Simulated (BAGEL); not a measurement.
**One shape, several levels: doublet CH4N2Si−**

Wanted: a comparison of 3 runs (ROHF/6-31G*, ROHF/6-311+G**, UHF/6-311+G**) of doublet CH4N2Si−. 

Program for the calculation: BAGEL 1.2.2.

### Step 1. The system as given

The species is CH4N2Si− (8 atoms), meant as a doublet with charge -1. SMILES of the parent species: `N#C[SiH2]N`. The coordinates come from a GFN2-xTB relaxation. This is one conformer, not always the lowest. That shape belongs to the parent species and isn't relaxed for this state.

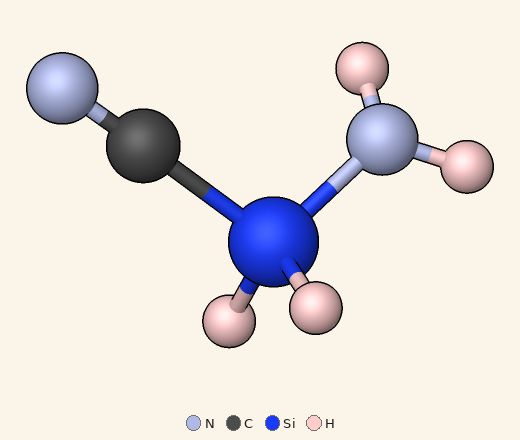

The structure, seen from a chosen angle (nitrogen light blue, carbon dark grey, silicon blue, hydrogen pink).

### Step 2. The energy at ROHF/6-31G(d) (density fitting with qzvpp-jkfit, spherical functions) (run 1)

File input.json:

```json
{ "bagel" : [

{
  "title" : "molecule",
  "basis" : "6-31gs.json",
  "df_basis" : "qzvpp-jkfit",
  "angstrom" : "true",
  "geometry" : [
    { "atom" : "N", "xyz" : [       1.673880,      -0.894910,       2.038860 ] },
    { "atom" : "C", "xyz" : [       1.098810,      -0.333010,       1.223480 ] },
    { "atom" : "Si", "xyz" : [       0.185790,       0.604160,      -0.110620 ] },
    { "atom" : "N", "xyz" : [      -1.059980,      -0.481240,      -0.575490 ] },
    { "atom" : "H", "xyz" : [       1.198110,       0.950600,      -1.119790 ] },
    { "atom" : "H", "xyz" : [      -0.450780,       1.781530,       0.472920 ] },
    { "atom" : "H", "xyz" : [      -1.794110,      -0.173190,      -1.191120 ] },
    { "atom" : "H", "xyz" : [      -0.851720,      -1.453950,      -0.738240 ] }
  ]
},

{ "title" : "rohf", "charge" : -1, "nopen" : 1 },

{ "title" : "print", "file" : "orbitals.molden", "orbitals" : "true" }

]}
```

The basis set 6-31G* is read from a file made from the Basis Set Exchange's data (not shown).

Launch:

```
$ BAGEL_NUM_THREADS=1 BAGEL input.json > input.out
```

The log of the run:

```text
* using 1 threads per process

  ===============================================================
  ===============================================================

  *** Geometry ***

  { "atom" : "N", "xyz" : [      3.163175,     -1.691135,      3.852887 ] },
  { "atom" : "C", "xyz" : [      2.076450,     -0.629298,      2.312042 ] },
  { "atom" : "Si", "xyz" : [      0.351092,      1.141697,     -0.209042 ] },
  { "atom" : "N", "xyz" : [     -2.003072,     -0.909412,     -1.087518 ] },
  { "atom" : "H", "xyz" : [      2.264100,      1.796374,     -2.116096 ] },
  { "atom" : "H", "xyz" : [     -0.851851,      3.366604,      0.893689 ] },
  { "atom" : "H", "xyz" : [     -3.390377,     -0.327282,     -2.250891 ] },
  { "atom" : "H", "xyz" : [     -1.609518,     -2.747567,     -1.395071 ] },

  Number of auxiliary basis functions:      429

  Since a DF basis is specified, we compute 2- and 3-index integrals:
    o Being stored without compression. Storage requirement is 0.016 GB

  Number of basis functions:       68
  Number of electrons      :       38

    * METHOD: MOLECULE                             0.15

  *** Open-shell HF ***

  === Nuclear Repulsion ===
   141.0044350959

      * DIIS with orbital gradients will be used.

  === ROHF iteration (6-31gs.json) ===
      0       -437.56181951          0.05857363           0.06
      1       -437.75937369          0.04482466           0.06
      2       -437.83042032          0.03468989           0.06
      3       -437.93058779          0.00353792           0.06
      4       -437.93244127          0.00135132           0.06
      5       -437.93317945          0.00067467           0.06
      6       -437.93345592          0.00046025           0.06
      7       -437.93376755          0.00030588           0.06
      8       -437.93392548          0.00012080           0.06
      9       -437.93395857          0.00008957           0.07
     10       -437.93397867          0.00004083           0.06
     11       -437.93398355          0.00002404           0.06
     12       -437.93398470          0.00001656           0.06
     13       -437.93398528          0.00001168           0.06
     14       -437.93398559          0.00000788           0.06
     15       -437.93398573          0.00000371           0.06
     16       -437.93398579          0.00000191           0.06
     17       -437.93398578          0.00000124           0.06
     18       -437.93398581          0.00000070           0.06
     19       -437.93398581          0.00000033           0.06
     20       -437.93398582          0.00000013           0.06
     21       -437.93398582          0.00000008           0.06
     22       -437.93398582          0.00000005           0.06
     23       -437.93398582          0.00000002           0.06
     24       -437.93398582          0.00000001           0.06
     25       -437.93398582          0.00000001           0.06
    * SCF iteration converged.

    * S^2 (ROHF) is 0.7500

    * Permanent dipole moment:
           (    1.146451,     0.240657,     1.254590) a.u.

    * METHOD: ROHF                                 1.76

    * METHOD: PRINT                                0.01

  ===============================================================
```

Wall time 2.2 s (1 thread of Arm Neoverse V2, shared host); peak memory 0.087 GiB.

### Step 3. A single-point energy at ROHF/6-311+G(d,p) (density fitting with qzvpp-jkfit) (run 2)

File input.json:

```json
{ "bagel": [

{
  "title": "molecule",
  "basis": "6-311+gss.json",
  "df_basis": "qzvpp-jkfit",
  "angstrom": true,
  "geometry": [
    { "atom": "N", "xyz": [       1.673880,      -0.894910,       2.038860 ] },
    { "atom": "C", "xyz": [       1.098810,      -0.333010,       1.223480 ] },
    { "atom": "Si", "xyz": [       0.185790,       0.604160,      -0.110620 ] },
    { "atom": "N", "xyz": [      -1.059980,      -0.481240,      -0.575490 ] },
    { "atom": "H", "xyz": [       1.198110,       0.950600,      -1.119790 ] },
    { "atom": "H", "xyz": [      -0.450780,       1.781530,       0.472920 ] },
    { "atom": "H", "xyz": [      -1.794110,      -0.173190,      -1.191120 ] },
    { "atom": "H", "xyz": [      -0.851720,      -1.453950,      -0.738240 ] }
  ]
},

{ "title": "rohf", "charge": -1, "nopen": 1 },

{ "title": "print", "file": "orbitals.molden", "orbitals": true }

]}
```

The basis set 6-311+G** is read from a file made from the Basis Set Exchange's data (not shown).

Launch:

```
$ BAGEL_NUM_THREADS=1 BAGEL input.json > input.out
```

The log of the run:

```text
* using 1 threads per process

  ===============================================================
  ===============================================================

  *** Geometry ***

  { "atom" : "N", "xyz" : [      3.163175,     -1.691135,      3.852887 ] },
  { "atom" : "C", "xyz" : [      2.076450,     -0.629298,      2.312042 ] },
  { "atom" : "Si", "xyz" : [      0.351092,      1.141697,     -0.209042 ] },
  { "atom" : "N", "xyz" : [     -2.003072,     -0.909412,     -1.087518 ] },
  { "atom" : "H", "xyz" : [      2.264100,      1.796374,     -2.116096 ] },
  { "atom" : "H", "xyz" : [     -0.851851,      3.366604,      0.893689 ] },
  { "atom" : "H", "xyz" : [     -3.390377,     -0.327282,     -2.250891 ] },
  { "atom" : "H", "xyz" : [     -1.609518,     -2.747567,     -1.395071 ] },

  Number of auxiliary basis functions:      429

  Since a DF basis is specified, we compute 2- and 3-index integrals:
    o Being stored without compression. Storage requirement is 0.049 GB

  Number of basis functions:      120
  Number of electrons      :       38

    * METHOD: MOLECULE                             0.20

  *** Open-shell HF ***

  === Nuclear Repulsion ===
   141.0044350959

      * DIIS with orbital gradients will be used.

  === ROHF iteration (6-311+gss.json) ===
      0       -437.41536962          0.06682036           0.13
      1       -437.63167346          0.06123600           0.13
      2       -437.79040460          0.04705017           0.13
      3       -438.05190006          0.00669608           0.13
      4       -438.06093376          0.00298427           0.14
      5       -438.06430020          0.00101361           0.13
      6       -438.06577906          0.00032664           0.13
      7       -438.06599470          0.00019629           0.13
      8       -438.06609964          0.00008565           0.13
      9       -438.06612350          0.00005092           0.13
     10       -438.06613354          0.00003125           0.13
     11       -438.06613744          0.00001844           0.13
     12       -438.06613987          0.00001279           0.13
     13       -438.06614100          0.00000833           0.13
     14       -438.06614177          0.00000444           0.13
     15       -438.06614187          0.00000261           0.13
     16       -438.06614189          0.00000148           0.13
     17       -438.06614188          0.00000096           0.13
     18       -438.06614189          0.00000050           0.13
     19       -438.06614189          0.00000032           0.13
     20       -438.06614189          0.00000024           0.13
     21       -438.06614189          0.00000019           0.13
     22       -438.06614189          0.00000012           0.15
     23       -438.06614189          0.00000006           0.13
     24       -438.06614189          0.00000003           0.13
     25       -438.06614189          0.00000002           0.13
     26       -438.06614189          0.00000001           0.13
    * SCF iteration converged.

    * S^2 (ROHF) is 0.7500

    * Permanent dipole moment:
           (   -1.206518,     0.638666,    -1.926127) a.u.

    * METHOD: ROHF                                 3.69

    * METHOD: PRINT                                0.03

  ===============================================================
```

It took 4.2 s on 1 thread of Arm Neoverse V2, shared host; peak memory 0.14 GiB.

### Step 4. The energy at UHF/6-311+G(d,p) (density fitting with qzvpp-jkfit) (run 3)

File hf.json:

```json
{ "bagel" : [

{
  "title" : "molecule",
  "basis" : "6-311+gss.json",
  "df_basis" : "qzvpp-jkfit",
  "angstrom" : true,
  "geometry" : [
    { "atom" : "N", "xyz" : [       1.673880,      -0.894910,       2.038860 ] },
    { "atom" : "C", "xyz" : [       1.098810,      -0.333010,       1.223480 ] },
    { "atom" : "Si", "xyz" : [       0.185790,       0.604160,      -0.110620 ] },
    { "atom" : "N", "xyz" : [      -1.059980,      -0.481240,      -0.575490 ] },
    { "atom" : "H", "xyz" : [       1.198110,       0.950600,      -1.119790 ] },
    { "atom" : "H", "xyz" : [      -0.450780,       1.781530,       0.472920 ] },
    { "atom" : "H", "xyz" : [      -1.794110,      -0.173190,      -1.191120 ] },
    { "atom" : "H", "xyz" : [      -0.851720,      -1.453950,      -0.738240 ] }
  ]
},

{ "title" : "uhf", "charge" : -1, "nopen" : 1 },

{ "title" : "print", "file" : "orbitals.molden", "orbitals" : true }

]}
```

The basis set 6-311+G** is read from a file made from the Basis Set Exchange's data (not shown).

Launch:

```
$ BAGEL_NUM_THREADS=1 BAGEL hf.json > hf.out
```

The log of the run:

```text
* using 1 threads per process

  ===============================================================
  ===============================================================

  *** Geometry ***

  { "atom" : "N", "xyz" : [      3.163175,     -1.691135,      3.852887 ] },
  { "atom" : "C", "xyz" : [      2.076450,     -0.629298,      2.312042 ] },
  { "atom" : "Si", "xyz" : [      0.351092,      1.141697,     -0.209042 ] },
  { "atom" : "N", "xyz" : [     -2.003072,     -0.909412,     -1.087518 ] },
  { "atom" : "H", "xyz" : [      2.264100,      1.796374,     -2.116096 ] },
  { "atom" : "H", "xyz" : [     -0.851851,      3.366604,      0.893689 ] },
  { "atom" : "H", "xyz" : [     -3.390377,     -0.327282,     -2.250891 ] },
  { "atom" : "H", "xyz" : [     -1.609518,     -2.747567,     -1.395071 ] },

  Number of auxiliary basis functions:      429

  Since a DF basis is specified, we compute 2- and 3-index integrals:
    o Being stored without compression. Storage requirement is 0.049 GB

  Number of basis functions:      120
  Number of electrons      :       38

    * METHOD: MOLECULE                             0.20

  *** Open-shell HF ***

  === Nuclear Repulsion ===
   141.0044350959

      * DIIS with orbital gradients will be used.

  === UHF iteration (6-311+gss.json) ===
      0       -437.41536962          0.06682036           0.12
      1       -437.62661973          0.06144194           0.13
      2       -437.75807687          0.04852378           0.13
      3       -438.04827402          0.00724543           0.13
      4       -438.05929162          0.00321427           0.14
      5       -438.06378895          0.00112774           0.13
      6       -438.06586890          0.00031999           0.13
      7       -438.06621202          0.00015786           0.13
      8       -438.06631818          0.00008784           0.13
      9       -438.06634695          0.00005225           0.13
     10       -438.06636532          0.00002939           0.13
     11       -438.06637290          0.00001981           0.13
     12       -438.06638089          0.00001270           0.13
     13       -438.06638617          0.00000937           0.13
     14       -438.06639121          0.00000558           0.13
     15       -438.06639511          0.00000379           0.13
     16       -438.06639752          0.00000289           0.13
     17       -438.06639954          0.00000237           0.13
     18       -438.06640076          0.00000208           0.13
     19       -438.06640232          0.00000181           0.13
     20       -438.06640323          0.00000157           0.13
     21       -438.06640463          0.00000128           0.12
     22       -438.06640554          0.00000094           0.12
     23       -438.06640592          0.00000076           0.14
     24       -438.06640611          0.00000059           0.13
     25       -438.06640630          0.00000039           0.13
     26       -438.06640633          0.00000024           0.13
     27       -438.06640634          0.00000018           0.13
     28       -438.06640635          0.00000013           0.13
     29       -438.06640636          0.00000009           0.13
     30       -438.06640636          0.00000007           0.13
     31       -438.06640636          0.00000005           0.13
     32       -438.06640636          0.00000004           0.13
     33       -438.06640636          0.00000003           0.13
     34       -438.06640636          0.00000003           0.13
     35       -438.06640636          0.00000002           0.13
     36       -438.06640636          0.00000002           0.14
     37       -438.06640636          0.00000001           0.13
     38       -438.06640636          0.00000001           0.13
    * SCF iteration converged.

    * S^2 (UHF) is 0.7534

    * Permanent dipole moment:
           (   -1.195904,     0.598132,    -1.886883) a.u.

    * METHOD: UHF                                  5.14

    * METHOD: PRINT                                0.03

  ===============================================================
```

Run time: 5.7 s. Hardware: 1 thread of Arm Neoverse V2, shared host; peak memory 0.14 GiB.

### Step 5. Overview of the runs

```csv
run,level,energy (Eh),⟨S²⟩,wall time
1,"ROHF/6-31G* (density fitting with qzvpp-jkfit, spherical functions)",-437.933986,0.750,2.2 s
2,ROHF/6-311+G** (density fitting with qzvpp-jkfit),-438.066142,0.750,4.2 s
3,UHF/6-311+G** (density fitting with qzvpp-jkfit),-438.066406,0.753,5.7 s
```

### Step 6. What came out

| quantity | value |
| --- | --- |
| run 3: total energy | -438.06641 Eh |
| run 3: ⟨S²⟩ | 0.753 |

In words: Over the runs the total energy spans 3.603 eV. All runs together took 12 s, the longest 5.7 s.
